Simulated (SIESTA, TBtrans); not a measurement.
# two W(100) faces with their outer planes 2.6 Å apart: electron transport, first of a series, part 3 of 4

Aim: the trend of the conductance over a series that starts from two W(100) faces with their outer planes 2.6 Å apart. The current runs along the third cell vector; the first and last atoms are layers of the leads.

SIESTA 5.4.2 and TBtrans 5.4.2; PBE, numerical atomic orbitals (SZP), PseudoDojo norm-conserving files converted to PSML; Green functions with half-infinite leads (the session's first sound run).

So far, conductance (G₀): step 4 (transmission at zero bias, case gap 2.6 Å) 0.360; step 6 (another cell, case gap 3.1 Å) 0.183; step 8 (another cell, case gap 3.6 Å) 0.154.

### 9. Self-consistent junction, 0 V, case gap 4.1 Å

This step: PBE, numerical atomic orbitals (SZP), PseudoDojo norm-conserving files converted to PSML; periodic run of the junction (SIESTA 5.4.2).

Changed here: gap 4.1 Å.

DEV.fdf

```
SystemLabel DEV
NumberOfAtoms 12
NumberOfSpecies 1
%block ChemicalSpeciesLabel
  1 74 W
%endblock ChemicalSpeciesLabel
LatticeConstant 1.0 Ang
%block LatticeVectors
  3.180000 0.000000 0.000000
  0.000000 3.180000 0.000000
  0.000000 0.000000 21.590000
%endblock LatticeVectors
AtomicCoordinatesFormat Ang
%block AtomicCoordinatesAndAtomicSpecies
  0.000000 0.000000 0.795000 1
  1.590000 1.590000 2.385000 1
  0.000000 0.000000 3.975000 1
  1.590000 1.590000 5.565000 1
  0.000000 0.000000 7.155000 1
  1.590000 1.590000 8.745000 1
  0.000000 0.000000 12.845000 1
  1.590000 1.590000 14.435000 1
  0.000000 0.000000 16.025000 1
  1.590000 1.590000 17.615000 1
  0.000000 0.000000 19.205000 1
  1.590000 1.590000 20.795000 1
%endblock AtomicCoordinatesAndAtomicSpecies
XC.Functional GGA
XC.Authors PBE
PAO.BasisSize SZP
PAO.EnergyShift 0.01 Ry
PAO.SplitNorm 0.15
Mesh.Cutoff 300 Ry
ElectronicTemperature 300 K
Spin non-polarized
MaxSCFIterations 200
SCF.MustConverge true
SCF.DM.Tolerance 0.0001
SCF.H.Tolerance 0.001 eV
SCF.Mixer.Method Pulay
SCF.Mixer.Weight 0.05
SCF.Mixer.History 10
WriteMullikenPop 1
%block kgrid.MonkhorstPack
  8 0 0 0.0
  0 8 0 0.0
  0 0 3 0.0
%endblock kgrid.MonkhorstPack
%block TS.Elecs
  Left
  Right
%endblock TS.Elecs
%block TS.Elec.Left
  HS ELEC.TSHS
  chemical-potential Left
  semi-inf-direction -A3
  electrode-position 1
  bulk true
  Eta 0.0001 eV
  Out-of-core true
  tbt.Out-of-core false
%endblock TS.Elec.Left
%block TS.Elec.Right
  HS ELEC.TSHS
  chemical-potential Right
  semi-inf-direction +A3
  electrode-position end -1
  bulk true
  Eta 0.0001 eV
  Out-of-core true
  tbt.Out-of-core false
%endblock TS.Elec.Right
%block TS.ChemPots
  Left
  Right
%endblock TS.ChemPots
%block TS.ChemPot.Left
  mu V/2
  contour.eq
    begin
      C-Left
      T-Left
    end
%endblock TS.ChemPot.Left
%block TS.Contour.C-Left
  part circle
  from -100.0 eV + V/2 to -10 kT + V/2
  points 40
  method g-legendre
%endblock TS.Contour.C-Left
%block TS.Contour.T-Left
  part tail
  from prev to inf
  points 10
  method g-fermi
%endblock TS.Contour.T-Left
%block TS.ChemPot.Right
  mu -V/2
  contour.eq
    begin
      C-Right
      T-Right
    end
%endblock TS.ChemPot.Right
%block TS.Contour.C-Right
  part circle
  from -100.0 eV - V/2 to -10 kT - V/2
  points 40
  method g-legendre
%endblock TS.Contour.C-Right
%block TS.Contour.T-Right
  part tail
  from prev to inf
  points 10
  method g-fermi
%endblock TS.Contour.T-Right
TS.Elecs.Neglect.Principal true
TS.Contours.Eq.Pole 2.5 eV
%block TS.Contours.nEq
  neq
%endblock TS.Contours.nEq
%block TS.Contour.nEq.neq
  part line
  from -|V|/2 - 5 kT to |V|/2 + 5 kT
  delta 0.02 eV
  method mid-rule
%endblock TS.Contour.nEq.neq
Diag.ParallelOverK true
SaveElectrostaticPotential true
DM.UseSaveDM true
SolutionMethod diagon
TS.HS.Save true
```

The run is started by

```bash
OMP_NUM_THREADS=1 mpirun -n 2 siesta DEV.fdf > s3.scf0.out
```

Output:

```text
[...]
initatomlists: Number of atoms, orbitals, and projectors:     12   156   384
siesta: k-grid: Number of k-points = 110
Attempting to read DM from file... Failed...
InitMesh: MESH = 36 x 36 x 240 = 311040
[...]
iscf     Eharris(eV)        E_KS(eV)     FreeEng(eV)     dDmax    Ef(eV) dHmax(eV)
[...]
scf:   21   -24751.401685   -24751.401682   -24751.416855  0.000059 -3.008543  0.002839
   scf:   22   -24751.401717   -24751.401700   -24751.416859  0.000142 -3.009019  0.006453
   scf:   23   -24751.401707   -24751.401705   -24751.416861  0.000066 -3.009107  0.001492
   scf:   24   -24751.401708   -24751.401706   -24751.416861  0.000031 -3.009139  0.000584
[...]
SCF Convergence by DM+H criterion
max |DM_out - DM_in|         :     0.0000308386
max |H_out - H_in|      (eV) :     0.0005835100
SCF cycle converged after 24 iterations
siesta:         Total =  -24751.401706
siesta:         Fermi =      -3.009139
Job completed
```

Elapsed: 59 s, on 2 MPI ranks of Arm Neoverse V1, shared host; peak memory 0.5 GiB.

The potential energy less E_F, planar mean oscillates, so the rows of the table below give means over windows of 1.62 Å about each position, cut where the curve ends. Its maxima inside the range that stand out by 2 % of the span (Å: eV): 1.6: -9.29, 3.1: -9.23, 4.8: -9.14, 6.4: -9.24, 7.9: -8.78, 10.8: 3.57, 13.7: -8.78, 15.2: -9.23, 16.8: -9.14, 18.4: -9.23, 20.0: -9.29. Its minima: 0.8: -31.9, 2.4: -31.7, 4.0: -31.8, 5.6: -31.8, 7.2: -31.6, 8.7: -31.0, 12.9: -31.0, 14.4: -31.6, 16.0: -31.8, 17.6: -31.8, 19.2: -31.7, 20.8: -31.9.

Electrostatic, planar mean. The potential energy less E_F, planar mean by z; means over each step:

```csv
z (Å),"potential energy less E_F, planar mean (eV)"
0.81,-19.2
2.43,-19.2
4.05,-19.2
5.67,-19.2
7.29,-19.0
8.91,-16.9
10.53,2.69
12.15,-10.2
13.77,-19.2
15.39,-19.5
17.01,-19.5
18.63,-19.5
20.25,-19.5
```

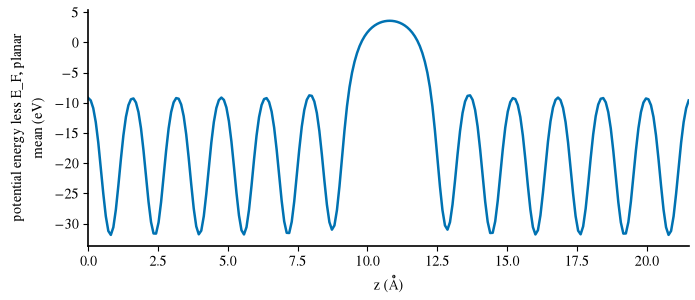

Potential energy less E_F, planar mean, plotted against z.

Counted from each run's Fermi level, the end layer's on-site energies lie 0.084 eV from those of the bulk electrode, a step that scatters a little. The largest force on an atom between the electrode layers is 1.5 eV/Å, so this geometry lies well off its minimum at this level.

### 10. T(E) at 0 V, case gap 4.1 Å

This step: PBE, numerical atomic orbitals (SZP), PseudoDojo norm-conserving files converted to PSML; Hamiltonian of the periodic cell between leads' self-energies (TBtrans 5.4.2).

TBT.fdf

```
TS.Voltage 0 eV
TBT.HS DEV.TSHS
%block TBT.k
  16 0 0 0.0
  0 16 0 0.0
  0 0 1 0.0
%endblock TBT.k
%block TBT.Contour.line
  from -1.02 eV to 1.02 eV
  delta 0.04 eV
  method mid-rule
%endblock TBT.Contour.line
TBT.T.Bulk true
TBT.DOS.Gf true
TBT.T.Eig 0
TBT.Elecs.Eta 0.0001 eV
%include DEV.fdf
```

The run is started by

```bash
OMP_NUM_THREADS=1 mpirun -n 2 tbtrans TBT.fdf > s3.tbt0.out
```

Output:

```text
[set-up: chosen lines alone; mixer, timer, moment and ruler lines and repeats of a warning are left out throughout]
                           *  WELCOME TO TBtrans  *
reinit: Reading from file TBT.fdf
reinit: System Label: DEV
tbt: Number of transport k-points = 130
tbt: Electronic temperature (reference)             =  300.0000 K
tbt: No applied bias
tbt:           >> Electrodes <<
tbt: >> Left
tbt:   Chemical shift                               =    0.000000 eV
tbt:   Electronic temperature                       =  300.000000 K
[...]
tbt:   Chemical shift                               =    0.000000 eV
tbt:   Electronic temperature                       =  300.000000 K
tbt:   Electrode self-energy imaginary Eta          =  0.1000E-03 eV
ts:              >> TBtrans contour <<
 Left principal cell is perfect!
 Right principal cell is perfect!
Region (4): [A]-device
  [ 5 -- 8 ]
  [ 1 -- 4 ]
  [ 5 -- 6 ]
  [ 9 -- 12 ]
  [ 7 -- 8 ]
Region (3): [TRI] device region
tbt: [memory] sum of electrode and sparse: 4.009 MB
tbt: Estimated file size of DEV.TBT.nc: 4.028 MB
[...]
Currents (ensure entire Fermi function window):
Left -> Right, V [V] / I [A]:  0.00000     V /  0.00000     A
Left -> Right, V [V] / P [W]:  0.00000     V /  0.00000     W
```

Run time: 52 s. Hardware: 2 MPI ranks; peak memory 0.2 GiB.

One spin. The transmission by energy, zero at the Fermi level:

| energy (eV) | transmission |
| --- | --- |
| -1.000 | 0.188 |
| -0.920 | 0.187 |
| -0.800 | 0.180 |
| -0.720 | 0.135 |
| -0.600 | 0.128 |
| -0.520 | 0.145 |
| -0.400 | 0.197 |
| -0.320 | 0.151 |
| -0.200 | 0.120 |
| -0.120 | 0.125 |
| -0.080 | 0.161 |
| 0.000 | 0.148 |
| 0.080 | 0.188 |
| 0.120 | 0.186 |
| 0.200 | 0.169 |
| 0.320 | 0.152 |
| 0.400 | 0.165 |
| 0.480 | 0.197 |
| 0.600 | 0.246 |
| 0.720 | 0.237 |
| 0.800 | 0.258 |
| 0.880 | 0.274 |
| 1.000 | 0.280 |

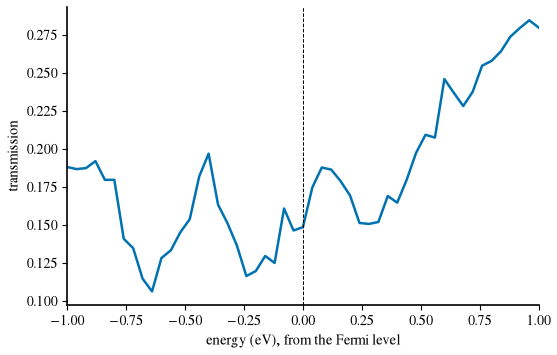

Transmission, plotted against energy.

The conductance is 0.158 G0, 0.44 times that of the case gap 2.6 Å. Per area that is a resistance of 0.00827 Ω µm², or 7.23 fΩ m² once the contact resistance of the lead's 1.254 channels (thermal mean) is taken off.

### 11. Self-consistent junction, 0 V, case gap 4.6 Å

This step: PBE, numerical atomic orbitals (SZP), PseudoDojo norm-conserving files converted to PSML; periodic run of the junction (SIESTA 5.4.2).

Changed here: gap 4.6 Å.

DEV.fdf, as its differences from that of step 9:

```diff
@@ -10,3 +10,3 @@
   0.000000 3.180000 0.000000
-  0.000000 0.000000 21.590000
+  0.000000 0.000000 22.090000
 %endblock LatticeVectors
@@ -20,8 +20,8 @@
   1.590000 1.590000 8.745000 1
-  0.000000 0.000000 12.845000 1
-  1.590000 1.590000 14.435000 1
-  0.000000 0.000000 16.025000 1
-  1.590000 1.590000 17.615000 1
-  0.000000 0.000000 19.205000 1
-  1.590000 1.590000 20.795000 1
+  0.000000 0.000000 13.345000 1
+  1.590000 1.590000 14.935000 1
+  0.000000 0.000000 16.525000 1
+  1.590000 1.590000 18.115000 1
+  0.000000 0.000000 19.705000 1
+  1.590000 1.590000 21.295000 1
 %endblock AtomicCoordinatesAndAtomicSpecies
```

The run is started by

```bash
OMP_NUM_THREADS=1 mpirun -n 2 siesta DEV.fdf > s4.scf0.out
```

Output:

```text
[...]
initatomlists: Number of atoms, orbitals, and projectors:     12   156   384
siesta: k-grid: Number of k-points = 110
Attempting to read DM from file... Failed...
InitMesh: MESH = 36 x 36 x 240 = 311040
[...]
iscf     Eharris(eV)        E_KS(eV)     FreeEng(eV)     dDmax    Ef(eV) dHmax(eV)
[...]
scf:   15   -24750.981677   -24750.981431   -24750.997506  0.000502 -2.965847  0.022878
   scf:   16   -24750.981452   -24750.981448   -24750.997520  0.000071 -2.965975  0.003645
   scf:   17   -24750.981434   -24750.981445   -24750.997528  0.000241 -2.966461  0.013714
   scf:   18   -24750.981456   -24750.981453   -24750.997532  0.000055 -2.966646  0.000900
[...]
SCF Convergence by DM+H criterion
max |DM_out - DM_in|         :     0.0000547925
max |H_out - H_in|      (eV) :     0.0009000940
SCF cycle converged after 18 iterations
siesta:         Total =  -24750.981453
siesta:         Fermi =      -2.966646
Job completed
```

Elapsed: 46 s, on 2 MPI ranks; peak memory 0.5 GiB.

The potential energy less E_F, planar mean oscillates, so the rows of the table below give means over windows of 1.56 Å about each position, cut where the curve ends. Its maxima inside the range that stand out by 2 % of the span (Å: eV): 1.6: -9.28, 3.2: -9.26, 4.8: -9.15, 6.4: -9.21, 7.9: -8.75, 11.0: 3.15, 14.2: -8.75, 15.7: -9.21, 17.3: -9.15, 18.9: -9.26, 20.5: -9.28. Its minima: 0.8: -31.8, 2.4: -31.9, 4.0: -31.8, 5.5: -31.6, 7.2: -31.7, 8.7: -31.0, 13.3: -31.0, 14.9: -31.7, 16.6: -31.6, 18.1: -31.8, 19.7: -31.9, 21.3: -31.8.

Electrostatic, planar mean. Table of potential energy less E_F, planar mean by z; means over each step:

| z (Å) | potential energy less E_F, planar mean (eV) |
| --- | --- |
| 0.78 | -19.6 |
| 2.34 | -19.6 |
| 3.90 | -19.5 |
| 5.46 | -19.5 |
| 7.02 | -19.4 |
| 8.58 | -18.5 |
| 10.14 | 0.739 |
| 11.70 | 1.97 |
| 13.26 | -17.7 |
| 14.82 | -19.4 |
| 16.38 | -19.5 |
| 17.94 | -19.5 |
| 19.50 | -19.5 |
| 21.06 | -19.6 |

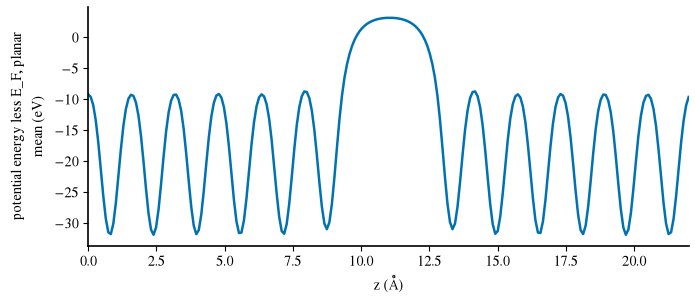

Potential energy less E_F, planar mean against z.

Counted from each run's Fermi level, the end layer's on-site energies lie 0.084 eV from those of the bulk electrode, a step that scatters a little. The largest force on an atom between the electrode layers is 1.6 eV/Å, so this geometry lies well off its minimum at this level.

### 12. T(E) at 0 V, case gap 4.6 Å

This step: PBE, numerical atomic orbitals (SZP), PseudoDojo norm-conserving files converted to PSML; Hamiltonian of the periodic cell between leads' self-energies (TBtrans 5.4.2).

TBT.fdf is that of step 10.

The run is started by

```bash
OMP_NUM_THREADS=1 mpirun -n 2 tbtrans TBT.fdf > s4.tbt0.out
```

Output:

```text
[set-up: chosen lines alone; mixer, timer, moment and ruler lines and repeats of a warning are left out throughout]
                           *  WELCOME TO TBtrans  *
reinit: Reading from file TBT.fdf
reinit: System Label: DEV
tbt: Number of transport k-points = 130
tbt: Electronic temperature (reference)             =  300.0000 K
tbt: No applied bias
tbt:           >> Electrodes <<
tbt: >> Left
tbt:   Chemical shift                               =    0.000000 eV
tbt:   Electronic temperature                       =  300.000000 K
[...]
tbt:   Chemical shift                               =    0.000000 eV
tbt:   Electronic temperature                       =  300.000000 K
tbt:   Electrode self-energy imaginary Eta          =  0.1000E-03 eV
ts:              >> TBtrans contour <<
 Left principal cell is perfect!
 Right principal cell is perfect!
Region (4): [A]-device
  [ 5 -- 8 ]
  [ 1 -- 4 ]
  [ 5 -- 6 ]
  [ 9 -- 12 ]
  [ 7 -- 8 ]
Region (3): [TRI] device region
tbt: [memory] sum of electrode and sparse: 3.973 MB
tbt: Estimated file size of DEV.TBT.nc: 4.028 MB
[...]
Currents (ensure entire Fermi function window):
Left -> Right, V [V] / I [A]:  0.00000     V /  0.00000     A
Left -> Right, V [V] / P [W]:  0.00000     V /  0.00000     W
```

Elapsed: 52 s, on 2 MPI ranks; peak memory 0.21 GiB.

One spin. Table of transmission by energy, zero at the Fermi level:

| energy (eV) | transmission |
| --- | --- |
| -1.000 | 0.100 |
| -0.880 | 0.123 |
| -0.800 | 0.188 |
| -0.760 | 0.118 |
| -0.640 | 0.0857 |
| -0.520 | 0.137 |
| -0.440 | 0.152 |
| -0.400 | 0.129 |
| -0.280 | 0.107 |
| -0.160 | 0.113 |
| -0.040 | 0.157 |
| 0.000 | 0.153 |
| 0.040 | 0.170 |
| 0.120 | 0.188 |
| 0.160 | 0.184 |
| 0.280 | 0.157 |
| 0.400 | 0.170 |
| 0.520 | 0.233 |
| 0.640 | 0.249 |
| 0.760 | 0.273 |
| 0.880 | 0.297 |
| 1.000 | 0.338 |

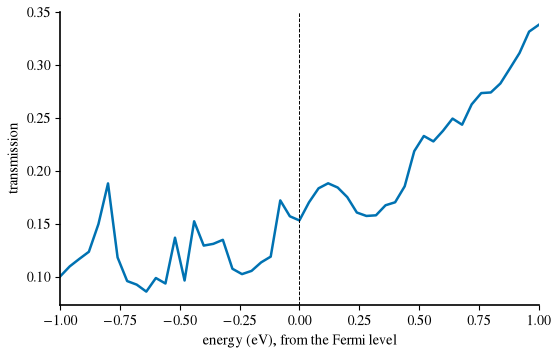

Transmission, plotted against energy.

The conductance is 0.161 G0, 0.45 times that of the case gap 2.6 Å. Per area that is a resistance of 0.00810 Ω µm², or 7.05 fΩ m² once the contact resistance of the lead's 1.254 channels (thermal mean) is taken off.

### 13. Self-consistent junction, 0 V, case gap 5.2 Å

This step: PBE, numerical atomic orbitals (SZP), PseudoDojo norm-conserving files converted to PSML; periodic run of the junction (SIESTA 5.4.2).

Changed here: gap 5.2 Å.

DEV.fdf, as its differences from that of step 11:

```diff
@@ -10,3 +10,3 @@
   0.000000 3.180000 0.000000
-  0.000000 0.000000 22.090000
+  0.000000 0.000000 22.690000
 %endblock LatticeVectors
@@ -20,8 +20,8 @@
   1.590000 1.590000 8.745000 1
-  0.000000 0.000000 13.345000 1
-  1.590000 1.590000 14.935000 1
-  0.000000 0.000000 16.525000 1
-  1.590000 1.590000 18.115000 1
-  0.000000 0.000000 19.705000 1
-  1.590000 1.590000 21.295000 1
+  0.000000 0.000000 13.945000 1
+  1.590000 1.590000 15.535000 1
+  0.000000 0.000000 17.125000 1
+  1.590000 1.590000 18.715000 1
+  0.000000 0.000000 20.305000 1
+  1.590000 1.590000 21.895000 1
 %endblock AtomicCoordinatesAndAtomicSpecies
@@ -46,3 +46,3 @@
   0 8 0 0.0
-  0 0 3 0.0
+  0 0 2 0.0
 %endblock kgrid.MonkhorstPack
```

The run is started by

```bash
OMP_NUM_THREADS=1 mpirun -n 2 siesta DEV.fdf > s5.scf0.out
```

Output:

```text
[...]
initatomlists: Number of atoms, orbitals, and projectors:     12   156   384
siesta: k-grid: Number of k-points = 77
Attempting to read DM from file... Failed...
InitMesh: MESH = 36 x 36 x 240 = 311040
[...]
iscf     Eharris(eV)        E_KS(eV)     FreeEng(eV)     dDmax    Ef(eV) dHmax(eV)
[...]
scf:   20   -24750.690031   -24750.690031   -24750.709401  0.000015 -2.928704  0.001877
   scf:   21   -24750.690020   -24750.690025   -24750.709402  0.000051 -2.928820  0.001440
   scf:   22   -24750.690021   -24750.690023   -24750.709402  0.000021 -2.928891  0.001097
   scf:   23   -24750.690020   -24750.690022   -24750.709402  0.000023 -2.929054  0.000371
[...]
SCF Convergence by DM+H criterion
max |DM_out - DM_in|         :     0.0000230084
max |H_out - H_in|      (eV) :     0.0003705693
SCF cycle converged after 23 iterations
siesta:         Total =  -24750.690022
siesta:         Fermi =      -2.929054
Job completed
```

It took 48 s on 2 MPI ranks; peak memory 0.49 GiB.

The potential energy less E_F, planar mean oscillates, so the rows of the table below give means over windows of 1.61 Å about each position, cut where the curve ends. Its maxima inside the range that stand out by 2 % of the span (Å: eV): 1.6: -9.25, 3.2: -9.22, 4.7: -9.22, 6.3: -9.24, 7.9: -8.67, 11.3: 2.73, 14.7: -8.67, 16.4: -9.24, 18.0: -9.22, 19.5: -9.22, 21.1: -9.25. Its minima: 0.8: -31.7, 2.4: -31.8, 4.0: -31.8, 5.6: -31.8, 7.2: -31.7, 8.7: -30.8, 14.0: -30.8, 15.5: -31.7, 17.1: -31.8, 18.7: -31.8, 20.3: -31.8, 21.9: -31.7.

Electrostatic, planar mean. The potential energy less E_F, planar mean by z; means over each step:

```
z (Å)  potential energy less E_F, planar mean (eV)
 0.81                                        -19.3
 2.42                                        -19.3
 4.02                                        -19.2
 5.63                                        -19.2
 7.24                                        -19.1
 8.85                                        -17.2
10.46                                         1.83
12.07                                         2.16
13.68                                        -16.3
15.29                                        -19.1
16.90                                        -19.3
18.51                                        -19.2
20.12                                        -19.3
21.73                                        -19.3
```

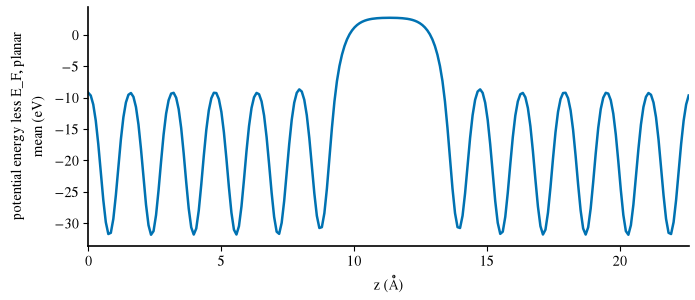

Potential energy less E_F, planar mean, plotted against z.

Counted from each run's Fermi level, the end layer's on-site energies lie 0.095 eV from those of the bulk electrode, a step that scatters a little. The largest force on an atom between the electrode layers is 1.7 eV/Å, so this geometry lies well off its minimum at this level.

[end of part 3 of 4]

[Logs are printed without paths, hosts, clocks, repeated set-up lines and the standing remarks that a program may print on its own settings, such as how far it seeks lower states.]

[Hosts, paths, dates, database ids (printed as entryN), source tags and the programs' standing remarks are cut or masked in the printed files.]

[The hand estimate by Mott's formula is printed only where it lies within 25 % of the full integral.]
